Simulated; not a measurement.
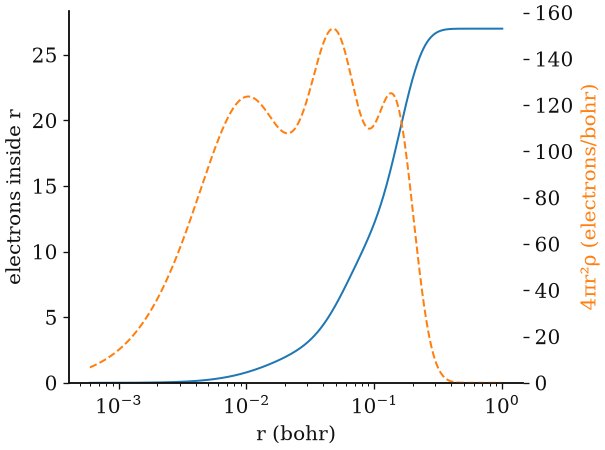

Po⁵⁷⁺ (Z = 84, 27 electrons); electrons: [Ar] 3d9 (3d3/2: 4, 3d5/2: 5). Method: Dirac Kohn-Sham, PBE, spin-unpolarised, spherical densities, finite nucleus; computed with the in-house radial solver.

```
Z 84
configuration [Ar] 3d9 4s0 4p0
relativity Dirac
functional pbe,pbe
spin unpolarised
j_filling energy
nucleus finite rms 5.5628 fm
c 137.035999084
```

The plot shows the number of electrons inside radius r (solid) and the radial density 4πr²ρ (dashed).

Read the plot.

Answer. The count levels off at 27 electrons. Half of them lie within 0.111 bohr, 90 % within 0.216 bohr and 99 % within 0.310 bohr. The radial density has minima at 0.0210 and 0.0915 bohr, where the count stands at 2.1 and 11.3; these part the shells that the density resolves.

Time and hardware: the run behind this took 0.11 s on one thread (processor not recorded).
